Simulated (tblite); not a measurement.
# Relaxed scan, with input and output: C₂H₉N₃OSi₂

C₂H₉N₃OSi₂, SMILES N#CCO[Si@@H](N)N[SiH3], computed with GFN2-xTB relaxed scan under a harmonic restraint, gas phase (tblite 0.8.0).

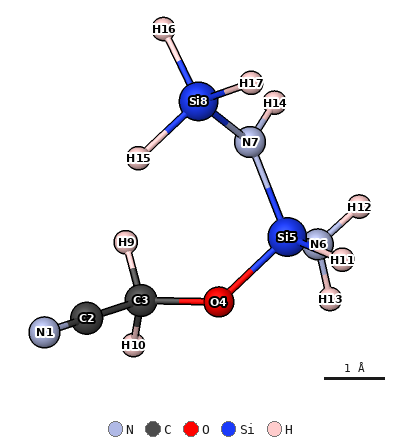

*The structure (ball-and-stick view, seen at a tilt; atoms are numbered from 1 in the order of the input).*

The input
```
{"job": {"xc": "GFN2-xTB", "basis": "xTB", "coordinate": [["t", [13, 4, 7, 6], 0.3333333333333333], ["t", [4, 7, 13, 6], 0.3333333333333333], ["t", [7, 13, 4, 6], 0.3333333333333333]], "kind": "drive"}, "charge": 0, "multiplicity": 1}
N     -2.437477     2.871550     0.705221
C     -2.189579     1.787357     0.442563
C     -1.865748     0.411106     0.124491
O     -0.963246    -0.102041     1.058679
Si     0.375720    -0.967412     0.740937
N     -0.055732    -2.551242     0.200222
N      1.240335    -0.292917    -0.596712
Si     1.763593     1.349639    -0.782161
H     -1.446784     0.382376    -0.889997
H     -2.793559    -0.179809     0.141895
H      1.021867    -0.827779     2.038574
H      0.680739    -3.188500    -0.053990
H     -0.747550    -3.044016     0.742090
H      1.721192    -0.962539    -1.174115
H      0.645817     2.220267    -0.428303
H      2.117247     1.461804    -2.199919
H      2.926169     1.644186     0.063587
```

The first line tells a small driver script what to run in tblite; the rest is the geometry in Å.

Launched with:
```bash
OMP_NUM_THREADS=1 python <driver script> task.json out
```

Output
```
point  coordinate     E/eV
  0      8.400     -686.53940
  1      5.800     -686.53696
  2      3.000     -686.53322
  3      0.300     -686.52802
  4     -2.400     -686.52221
  5     -5.200     -686.51578
  6     -8.000     -686.50883
  7    -10.700     -686.50028
```

Key numbers

```csv
quantity,value
outcome,converged
hardware,"1 CPU thread, shared host"
wall time,0.72 s
peak memory,0.18 GiB
```

Hardware used: one thread of Arm Neoverse V1. The machine was shared with other jobs.
